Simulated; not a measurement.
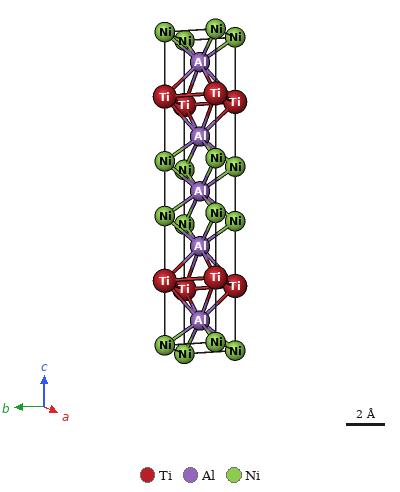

Figure 1. The structure (ball-and-stick view of the cell of the calculation, seen at an oblique angle).

## Ti₂Al₅Ni₃: band-structure calculation

The run: band-structure calculation of Ti₂Al₅Ni₃ (P4/mmm, 10 atoms in the cell). Method and program: DFT PBE, scalar-relativistic, plane waves, PAW, no spin polarisation.

The structure was made by a generator, so it may or may not be a known phase.

## Input file
```yaml
crystal:
  lattice:
    - [2.8653460967, 0.0, 0.0]
    - [0.0, 2.8653460967, 0.0]
    - [0.0, 0.0, 16.7256629686]
  atoms:
    - { symbol: Ti, position: [0.0, 0.0, 0.7938490648] }
    - { symbol: Ti, position: [0.0, 0.0, 0.2061509352] }
    - { symbol: Al, position: [0.5, 0.5, 0.9122869631] }
    - { symbol: Al, position: [0.5, 0.5, 0.0877130369] }
    - { symbol: Al, position: [0.5, 0.5, 0.3247658722] }
    - { symbol: Al, position: [0.5, 0.5, 0.5] }
    - { symbol: Al, position: [0.5, 0.5, 0.6752341278] }
    - { symbol: Ni, position: [0.0, 0.0, 0.0] }
    - { symbol: Ni, position: [0.0, 0.0, 0.4127909257] }
    - { symbol: Ni, position: [0.0, 0.0, 0.5872090743] }
basis:
  ecutwfc: 420
kpoints:
  mp_grid: { grid: [14, 14, 4] }
  band_path:
    path:
      - [[0.0, 0.0, 0.0], [0.0, 0.5, 0.0], [0.5, 0.5, 0.0], [0.0, 0.0, 0.0], [0.0, 0.0, 0.5], [0.0, 0.5, 0.5], [0.5, 0.5, 0.5], [0.0, 0.0, 0.5]]
      - [[0.0, 0.5, 0.0], [0.0, 0.5, 0.5]]
      - [[0.5, 0.5, 0.0], [0.5, 0.5, 0.5]]
    npoints: 14
hamiltonian:
  xc: pbe
scf:
  occupations: { method: gaussian, width: 0.1 }
  n_extra_bands: 25
output:
  forces: true
  stress: true
  eigenvalues: true
  populations: true
  dos: { projected: true, de: 0.02, nscf_kmesh: { grid: [17, 17, 5] } }
  bader: true
  write_density: true
  write_potential: true
  elf: true
  volumetric_format: npy
```

Launch command:
```bash
dft run input.yaml --threads 1 --pin off --max-ram 2560MiB --backend cpu --events-out ev --progress --plain --runs-dir out
```

## Log
```
scf.n_extra_bands = 25 over 47 filled bands (N_el = 93.0): the run solves 72 bands
Engine: dft, x86_64-unknown-linux-gnu
Pseudopotentials: kind: paw
Pseudopotential: Ti, paw, valence charge 12, recommended cutoff 420 eV (normal), Ti.paw
Pseudopotential: Al, paw, valence charge 3, recommended cutoff 420 eV (normal), Al.paw
Pseudopotential: Ni, paw, valence charge 18, recommended cutoff 420 eV (normal), Ni.paw
Functional definition: PBE
  parameter kappa = 0.804
  parameter beta = 0.06672455060314922
  exchange = pbe_x(kappa = kappa, mu = beta*pi^2/3)
  correlation = pbe_c(beta = beta)
Crystal: 10 atoms, lattice volume = 137.321 Å³
Basis set: ecut = 420 eV, 2667 PW (Γ), exchange–correlation on 40×40×240 points (8 copies of the dense FFT grid, shifted against one another)
Bands: 72, of which v1, the nominal top of the filled ones, is band 47 counted from 1 (46 counted from 0)
Symmetry: 16 space group operations
Space group: P4/mmm (ITA 123), of the structure as read, at distance tolerance 5.2e-5 Å
k-points: 108 of 784
Non-local potential: Ti, projectors of the file, l = 0: 3, l = 1: 2, l = 2: 3, l = 3: 1
Non-local potential: Al, projectors of the file, l = 0: 2, l = 1: 2, l = 2: 1
Non-local potential: Ni, projectors of the file, l = 0: 3, l = 1: 2, l = 2: 3, l = 3: 1
PAW form: soft (Blöchl's): semilocal exchange-correlation on the pseudo side does not see the compensation charge
PAW one-centre angular grid: Ti, 590 points (default); XC on 64 Gauss nodes
PAW one-centre angular grid: Al, 110 points (default); XC on 64 Gauss nodes
PAW one-centre angular grid: Ni, 590 points (default); XC on 64 Gauss nodes
Initial density: superposition of atomic densities (neutral atoms: chi_scale 0, normalization atom), corrected by the library's trained network
Initial wavefunctions: pseudopotential atomic-orbital guess
Functional: x = pbe(κ = 0.804, μ = 0.2195149727645171), c = pbe(β = 0.06672455060314922)
SCF iter   1: F=—  HF=-25211.713193 eV  |F-HF|=—  |Δ(HF+E_count)|=         —  Δρ=1.27e-2  dr2=1.14e0  ethr=1.77e-3  ⟨swp⟩=5.2  Hψ=30505  notcnv=0  defer=640
preconditioner: auto → Kerker (q_TF=auto, 2.557 Å⁻¹)  [metal: Δε(μ)=0.005 eV  Ē_g=7.907 eV  σ=0.100 eV  W_gap=0.03  n_scr=40 (ndim 8)  ℏωp=23.1 eV  f_vac=0.000  D(μ)=5.81/eV (n_scr^D=50)]
SCF iter   2: F=—  HF=-25211.690823 eV  |F-HF|=—  |Δ(HF+E_count)|=   2.24e-2  Δρ=6.61e-3  dr2=4.01e-1  ethr=1.23e-3  ⟨swp⟩=1.0  Hψ=8964  notcnv=0  defer=747
SCF iter   3: F=—  HF=-25211.678594 eV  |F-HF|=—  |Δ(HF+E_count)|=   1.22e-2  Δρ=1.05e-3  dr2=1.28e-2  ethr=4.31e-4  ⟨swp⟩=1.0  Hψ=5924  notcnv=0  defer=778
SCF iter   4: F=—  HF=-25211.678115 eV  |F-HF|=—  |Δ(HF+E_count)|=   4.79e-4  Δρ=5.73e-4  dr2=3.83e-4  ethr=1.38e-5  ⟨swp⟩=1.0  Hψ=5925  notcnv=0  defer=778
SCF iter   5: F=—  HF=-25211.678054 eV  |F-HF|=—  |Δ(HF+E_count)|=   6.09e-5  Δρ=3.07e-4  dr2=2.69e-4  ethr=4.11e-7  ⟨swp⟩=2.0  Hψ=10711  notcnv=0  defer=778
SCF iter   6: F=—  HF=-25211.678037 eV  |F-HF|=—  |Δ(HF+E_count)|=   1.66e-5  Δρ=6.62e-5  dr2=3.70e-5  ethr=2.89e-7  ⟨swp⟩=1.9  Hψ=6578  notcnv=0  defer=778
SCF iter   7: F=—  HF=-25211.678295 eV  |F-HF|=—  |Δ(HF+E_count)|=   2.58e-4  Δρ=3.16e-5  dr2=2.38e-6  ethr=3.98e-8  ⟨swp⟩=1.1  Hψ=6215  notcnv=0  defer=804
SCF iter   8: F=—  HF=-25211.678295 eV  |F-HF|=—  |Δ(HF+E_count)|=   5.66e-8  Δρ=1.15e-5  dr2=7.09e-7  ethr=2.55e-9  ⟨swp⟩=1.5  Hψ=6267  notcnv=0  defer=805
SCF iter   9: F=-25211.678295 eV  HF=-25211.678295 eV  |F-HF|=7.32e-8  |Δ(HF+E_count)|=   2.28e-8  Δρ=4.52e-6  dr2=6.87e-8  ethr=1.08e-10  ⟨swp⟩=14.2  Hψ=54842  notcnv=0
SCF 1 converged in 9 iterations: F = -25211.678295 eV  dr2 = 6.87e-8
  greatest PAW one-centre occupation: 1.001 electrons in one spin orbital (limit 2), on the Ni atom at site 7 (counted from 0), in its partial waves of l = 1
```

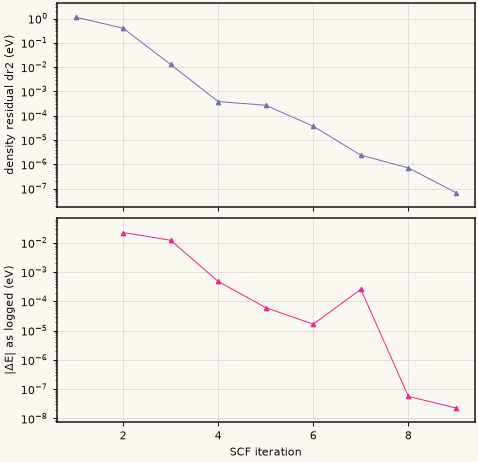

Figure 2. Convergence of the self-consistent field: density residual dr2 and size of the energy change against the SCF iteration. The residual falls at every step.

```
NSCF: frozen V_eff on 129 k-points
NSCF: frozen V_eff on 135 k-points
SCF converged after 9 iterations
Free energy (F): -25211.678295 eV
Harris-Foulkes:  -25211.678295 eV  (|F-HF|=7.32e-8)
Internal energy: -25211.650044 eV  (E = F + TS)
E sigma→0 (E₀):  -25211.664170 eV
Entropy (-TS):   -0.028251 eV (-2.825 meV/atom)
Fermi energy:    12.448799 eV
--- Per-component energies (eV) ---
  E_band       = -1386.888003
  E_kinetic    = 1524.599974
  E_local      = -17792.546480  (includes V_loc(G=0)·N_el)
  E_nonlocal   = 1981.237834
  E_hartree    = 7789.876783
  E_xc         = -653.842099
  E_vxc        = -724.472425  (∫ρ·V_xc dr)
  E_paw        = -9332.023065  (= ΣΔE_a)
  E_vpaw       = -1955.451373  (= ΣTr[D̂ρ^β])
  E_aug_tail   = 0.001659  (compensation charges beyond the density's cutoff)
  E_ewald      = -8728.954650
  E_smearing   = -0.028251  (= −TS)
  E_closure    = 0.000000  (closes the sum)
  Σ components = -25211.678295   (vs F -25211.678295, Δ=0.00e0)
--- Forces (eV/Å), atoms counted from 1 ---
  atom   1  Ti     0.00000000     0.00000000     0.00042682
  atom   2  Ti     0.00000000     0.00000000    -0.00042682
  atom   3  Al     0.00000000     0.00000000    -0.00019218
  atom   4  Al     0.00000000     0.00000000     0.00019218
  atom   5  Al     0.00000000     0.00000000    -0.00256516
  atom   6  Al     0.00000000    -0.00000000     0.00000000
  atom   7  Al     0.00000000     0.00000000     0.00256516
  atom   8  Ni     0.00000000     0.00000000     0.00000000
  atom   9  Ni    -0.00000000     0.00000000     0.00343498
  atom  10  Ni    -0.00000000     0.00000000    -0.00343498
  max |Σ_I F_I| component: 2.03e-19 eV/Å
--- Stress (GPa, compression-positive) ---
        0.004915       0.000000       0.000000
        0.000000       0.004915       0.000000
        0.000000       0.000000      -0.004754
  P = ⅓ Tr σ = 0.0017 GPa (0.017 kbar)
--- Band table (eV; the first three rows and the last of 108) ---
  k-point 0: bands = ["-90.8152", "-90.8146", "-90.7920", "-51.2487", "-51.2388", "-51.2306", "-51.2073", "-51.2073", "-51.2066", "-51.2066", "-51.1788", "-51.1788", "-44.1468", "-44.1468", "-20.5651", "-20.5651", "-20.1407", "-20.1407", "-20.1407", "-20.1407", "1.8329", "2.3954", "3.0746", "4.6094", "4.7643", "7.0746", "7.3651", "8.9401", "9.4015", "9.5447", "9.6265", "9.7027", "9.8132", "10.4486", "10.4486", "10.6379", "10.6379", "10.7784", "10.7784", "11.0335", "11.0736", "11.0834", "11.7270", "11.7339", "12.0031", "12.0879", "13.1210", "14.2181", "14.2784", "14.2784", "14.3083", "14.3083", "15.2279", "15.6359", "15.6359", "18.7220", "18.7220", "19.3779", "19.3779", "19.8134", "20.1269", "20.1269", "20.3977", "20.4044", "20.6794", "21.0425", "21.0813", "21.2458", "22.0794", "22.0794", "22.3163", "22.3163"]
  k-point 1: bands = ["-90.8152", "-90.8146", "-90.7920", "-51.2487", "-51.2388", "-51.2306", "-51.2073", "-51.2073", "-51.2066", "-51.2066", "-51.1788", "-51.1788", "-44.1468", "-44.1468", "-20.5651", "-20.5651", "-20.1407", "-20.1407", "-20.1407", "-20.1407", "1.8365", "2.3766", "3.1180", "4.3606", "5.0615", "6.7098", "7.7578", "8.8233", "9.4015", "9.5446", "9.6265", "9.6829", "9.8363", "10.4486", "10.4486", "10.6379", "10.6379", "10.7783", "10.7783", "11.0335", "11.0736", "11.0834", "11.7267", "11.7342", "11.8134", "12.3490", "13.0727", "14.2267", "14.2799", "14.2799", "14.3067", "14.3067", "15.1863", "15.6359", "15.6359", "18.7381", "18.7381", "19.3196", "19.3196", "19.9944", "20.2184", "20.2184", "20.3976", "20.4045", "20.6794", "20.9798", "21.0399", "21.0839", "21.7354", "21.7354", "22.7648", "22.7648"]
  k-point 2: bands = ["-90.8152", "-90.8146", "-90.7920", "-51.2487", "-51.2388", "-51.2306", "-51.2073", "-51.2073", "-51.2066", "-51.2066", "-51.1788", "-51.1788", "-44.1468", "-44.1468", "-20.5651", "-20.5651", "-20.1407", "-20.1407", "-20.1407", "-20.1407", "1.8401", "2.3589", "3.1638", "4.2292", "5.2586", "6.4749", "8.0569", "8.6492", "9.4015", "9.5446", "9.6266", "9.6698", "9.8529", "10.4486", "10.4486", "10.6380", "10.6380", "10.7783", "10.7783", "11.0335", "11.0736", "11.0834", "11.7265", "11.7330", "11.7344", "12.5222", "13.0031", "14.2359", "14.2816", "14.2816", "14.3050", "14.3050", "15.1441", "15.6359", "15.6359", "18.7561", "18.7561", "19.2658", "19.2658", "20.3121", "20.3121", "20.3975", "20.4046", "20.4320", "20.4729", "20.6795", "21.0376", "21.0862", "21.5449", "21.5449", "23.1929", "23.1929"]
  k-point 107: bands = ["-90.8122", "-90.8116", "-90.7889", "-51.2444", "-51.2349", "-51.2292", "-51.2292", "-51.2284", "-51.2284", "-51.2265", "-51.2007", "-51.2007", "-44.0500", "-44.0500", "-20.5004", "-20.5004", "-20.5004", "-20.5004", "-20.4649", "-20.4648", "7.5148", "7.7919", "8.0766", "8.6349", "8.6349", "9.0573", "9.0573", "9.3499", "9.3499", "9.5257", "9.6275", "9.6365", "10.0499", "10.0499", "10.1826", "10.2181", "10.2181", "10.7805", "11.5416", "11.5546", "11.5793", "11.6589", "11.6589", "11.9011", "11.9011", "12.6294", "12.9651", "13.3194", "13.3194", "14.0093", "14.0093", "14.1534", "14.4445", "14.6895", "14.6977", "14.7625", "15.3444", "15.5666", "15.5666", "15.7775", "16.4936", "16.4936", "16.4948", "16.7764", "17.2241", "17.2241", "17.2800", "17.4995", "19.1564", "19.5178", "19.5178", "19.7057"]
--- Löwdin populations: 10 sites ---
  site symbol       q [e]
     0     Ti     11.5097
     1     Ti     11.5097
     2     Al      3.3650
     3     Al      3.3650
     4     Al      3.3658
     5     Al      3.2958
     6     Al      3.3658
     7     Ni     17.4973
     8     Ni     17.5073
     9     Ni     17.5073
  spilling = 0.007649 (of n_electrons = 93.000000)
--- Bader charges: 10 sites ---
  site symbol  charge [e]  shift [e]
     0     Ti      0.6691     0.0003
     1     Ti      0.6691     0.0003
     2     Al      0.5757     0.0000
     3     Al      0.5757     0.0000
     4     Al      0.5686     0.0001
     5     Al      1.6988     0.0001
     6     Al      0.5686     0.0001
     7     Ni     -1.8214     0.0002
     8     Ni     -1.7521     0.0000
     9     Ni     -1.7522     0.0000
  estimated error of the sums over rays = 5.1e-4 e
```

## File bader_charges.tsv
```
# site	symbol	x_ang	y_ang	z_ang	partial_charge_e	electrons	volume_ang3	relative_density_drop	shared_charge_e	partial_wave_shift_e
# quadrature_error_electrons = 5.1e-4
0	Ti	0.0000	0.0000	13.2777	0.66913	21.33087	13.51	-	0.66913	0.00027
1	Ti	0.0000	0.0000	3.4480	0.66913	21.33087	13.51	-	0.66913	0.00027
2	Al	1.4327	1.4327	15.2586	0.57571	12.42429	12.28	-	0.57571	0.00003
3	Al	1.4327	1.4327	1.4671	0.57572	12.42428	12.28	-	0.57572	0.00003
4	Al	1.4327	1.4327	5.4319	0.56860	12.43140	12.33	-	0.56860	0.00006
5	Al	1.4327	1.4327	8.3628	1.69885	11.30115	6.52	-	1.69885	0.00011
6	Al	1.4327	1.4327	11.2937	0.56861	12.43139	12.33	-	0.56861	0.00006
7	Ni	0.0000	0.0000	0.0000	-1.82144	29.82144	18.55	-	-1.82144	0.00019
8	Ni	0.0000	0.0000	6.9042	-1.75215	29.75215	17.99	-	-1.75215	0.00002
9	Ni	0.0000	0.0000	9.8215	-1.75215	29.75215	17.99	-	-1.75215	0.00002
```

## File populations.tsv
```
# site	symbol	l	j	q
# orbitals = lowdin
# n_electrons = 93.000000
# spilling = 0.007649
0	Ti	0_3S	-	1.870348
0	Ti	0_4S	-	0.588590
0	Ti	1_3P	-	5.983336
0	Ti	2_3D	-	3.067430
1	Ti	0_3S	-	1.870348
1	Ti	0_4S	-	0.588590
1	Ti	1_3P	-	5.983336
1	Ti	2_3D	-	3.067430
2	Al	0_3S	-	0.935345
2	Al	1_3P	-	2.429701
3	Al	0_3S	-	0.935345
3	Al	1_3P	-	2.429701
4	Al	0_3S	-	0.933282
4	Al	1_3P	-	2.432491
5	Al	0_3S	-	0.905201
5	Al	1_3P	-	2.390569
6	Al	0_3S	-	0.933282
6	Al	1_3P	-	2.432491
7	Ni	0_3S	-	1.981803
7	Ni	0_4S	-	0.501608
7	Ni	1_3P	-	5.992872
7	Ni	2_3D	-	9.021012
8	Ni	0_3S	-	1.981440
8	Ni	0_4S	-	0.512825
8	Ni	1_3P	-	5.992845
8	Ni	2_3D	-	9.020178
9	Ni	0_3S	-	1.981440
9	Ni	0_4S	-	0.512825
9	Ni	1_3P	-	5.992845
9	Ni	2_3D	-	9.020178
```

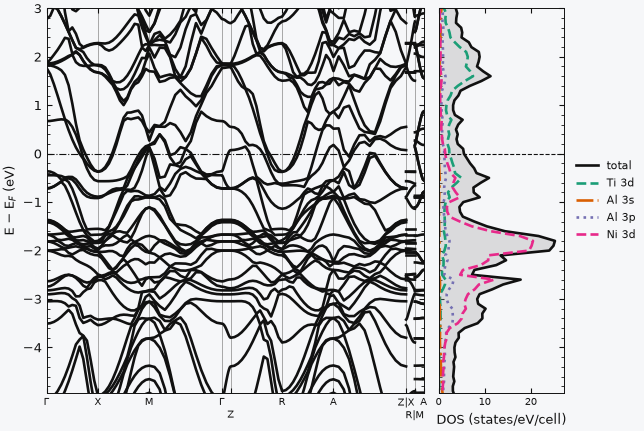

Figure 3. Band structure along Γ–X–M–Γ–Z–R–A–Z|X–R|M–A and density of states (projected on Löwdin-orthogonalised atomic shells), with energies from the Fermi level. Bands cross the Fermi level: a metal at this level of theory.

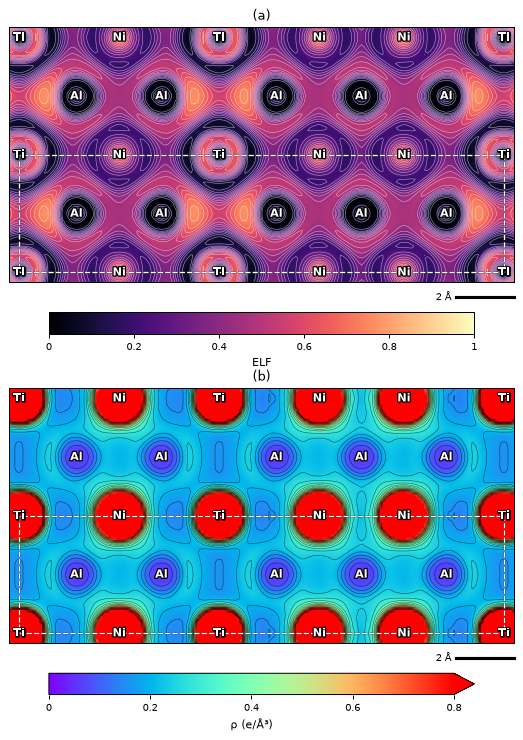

Figure 4. (a) electron localisation function; (b) valence charge density (pseudo) on the (11̄0) plane of the conventional cell. The section cuts through Ti, Al and Ni sites. Al–Ni (2.50 Å): the density is about 0.3 e/Å³ at the midpoint; the ELF is about 0.40 at the midpoint (no localised pair between them). Ti–Al (2.83 Å): ρ is about 0.2 e/Å³ halfway; the ELF is about 0.35 at the midpoint (no shared electron pair). Away from the nuclei the density in this plane falls to 0.13 e/Å³ at its lowest. The strong features right at Ti and Ni lie inside the PAW spheres (semicore, d or f shells) and say nothing about bonding. The fields are those of the smooth PAW valence density.

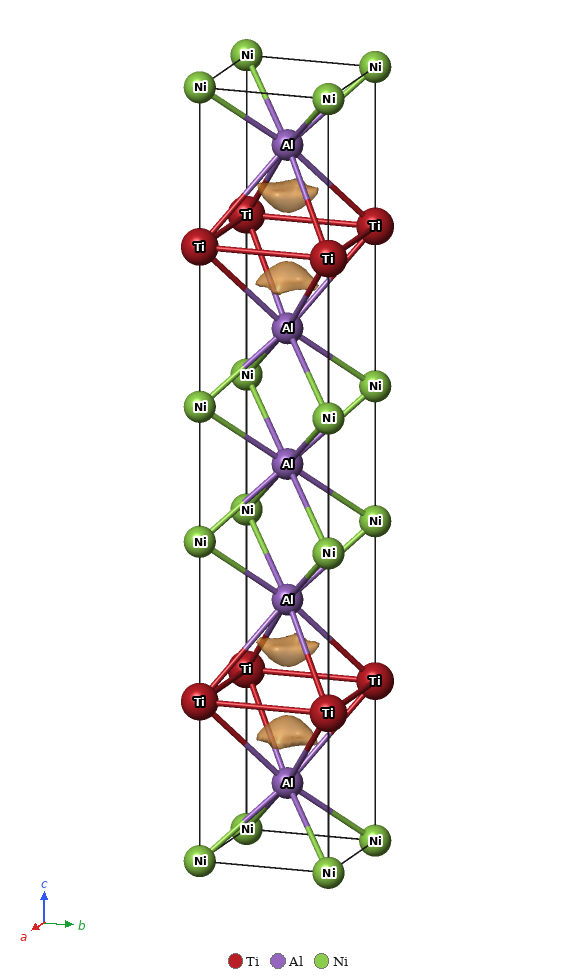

Figure 5. Isosurface of the ELF at 0.7 (orange), seen slightly off an axis. Only the valence region is drawn (cores and ρ < 0.01 e/Å³ removed). Sticks mark near contacts. The outline is the cell set on symmetry axes. Values along the shortest contacts: Al–Ni (2.50 Å): the ELF is about 0.40 at the midpoint; no shared electron pair. Ti–Al (2.83 Å): the ELF is about 0.35 at the midpoint; no shared electron pair.

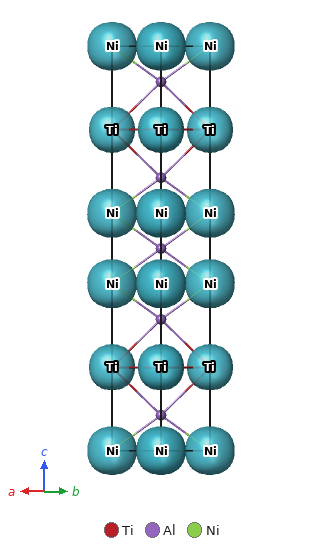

Figure 6. Isosurface of the valence electron density at 0.4 e/Å³ (cyan), seen along [110]. Sticks mark near contacts. The outline is the cell set on symmetry axes. At this value the density breaks into separate islands; it holds about 70 % of the electrons treated as valence (semicore included). It is pinched off along the Al–Ni (2.50 Å), Ti–Al (2.83 Å) and Ti–Ti (2.87 Å) contacts. On the grid the lowest density along these lines, outside the cores, is 0.25 e/Å³ (Al–Ni, 2.50 Å), 0.2 e/Å³ (Ti–Al, 2.83 Å) and 0.22 e/Å³ (Ti–Ti, 2.87 Å).

## Summary

| quantity | value |
| --- | --- |
| outcome | converged |
| space group (tolerance 0.01 Å) | P4/mmm (123) |
| electrons treated | 93 |
| free energy | −25211.6783 eV |
| Fermi energy | 12.449 eV |
| gap on the k-point mesh | none (metallic) |
| pressure | 0.00 GPa |
| largest force (length of the vector) | 0.003 eV/Å |
| hardware | 1 thread of Intel Xeon @ 2.50GHz (Skylake/Cascade Lake), 189 GiB of memory available, shared host |
| wall time | 6.6 min |
| peak memory | 1.2 GiB |

## Remarks

The run has no spin polarisation, so a magnetic state may lie lower.
